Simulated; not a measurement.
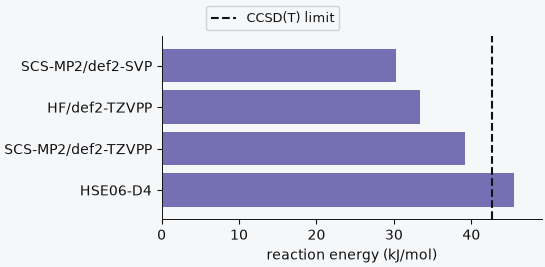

Electronic reaction energy of C₂H₅AlClF ([F][AlH][CH2]CCl) + CH₄ (C) → C₃H₇Cl (CCCCl) + AlH₂F ([F][AlH2]) (SMILES in brackets) at several levels (functionals in def2-TZVPP unless a basis is named), isolated molecules at PBE0-D4 triple-zeta geometries, minima by their frequencies, no zero-point or thermal terms. The line is frozen-core CCSD(T) at the basis limit (MP2 extrapolated from triple and quadruple zeta, plus CCSD(T) less MP2 in a smaller set). The distance of SCS-MP2/def2-SVP and SCS-MP2/def2-TZVPP to the limit includes basis error.

Which level comes closest to the line (CCSD(T) limit), and which misses most?

Answer. Closest HSE06-D4 (45.5 kJ/mol), against 42.6 kJ/mol; farthest SCS-MP2/def2-SVP (30.3 kJ/mol).

What do zero-point energy and temperature add?

Answer. Zero-point change 1.2 kJ/mol; at 298.15 K and 1 bar the CCSD(T) limit plus thermal terms gives an enthalpy of reaction of 40.0 and a free energy of 40.6 kJ/mol (harmonic PBE0-D4 modes, ideal gas).

Note: one conformer of each flexible molecule.
